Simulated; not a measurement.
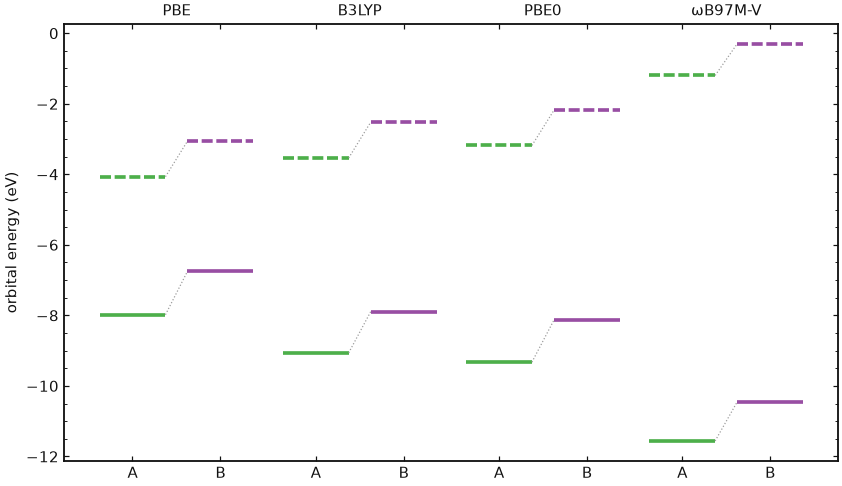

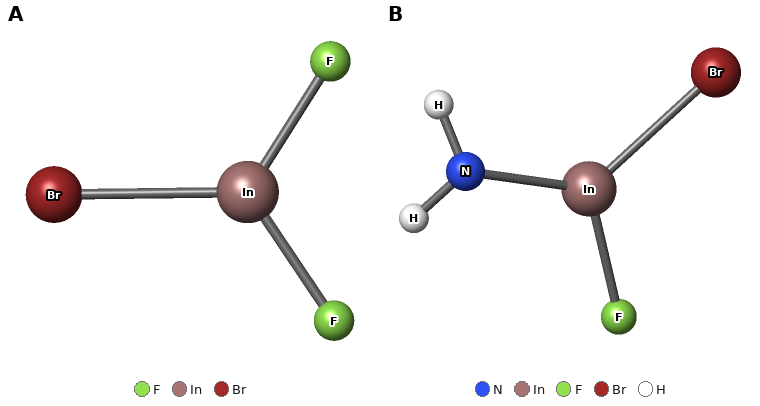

One change: A, InBrF₂ (SMILES [F][In]([F])[Br]), becomes B, InNH₂BrF (SMILES [NH2][In]([F])[Br]). F on In is replaced by NH₂. HOMO (solid) and LUMO (dashed) computed in def2-TZVPP at PBE0-D4/def2-TZVP geometries, both minima by their frequencies, gas phase.

What does the change do to HOMO and LUMO?

PBE: the HOMO rises by 1.23 eV, the LUMO rises by 1.01 eV, and the separation goes from 3.91 to 3.69 eV. B3LYP: the HOMO rises by 1.17 eV, the LUMO rises by 1.01 eV, and the separation goes from 5.53 to 5.37 eV. PBE0: the HOMO rises by 1.19 eV, the LUMO rises by 1.00 eV, and the separation goes from 6.15 to 5.95 eV. ωB97M-V: the HOMO rises by 1.11 eV, the LUMO rises by 0.90 eV, and the separation goes from 10.36 to 10.15 eV.

Do the functionals agree on the effect?

They agree on the direction for both levels; the HOMO shift lies between 1.11 and 1.23 eV and the LUMO shift between 0.90 and 1.01 eV, while the separations themselves differ by up to 6.5 eV between functionals.

Note: core potentials past krypton; spin-orbit coupling is left out, and with In it can shift these values.
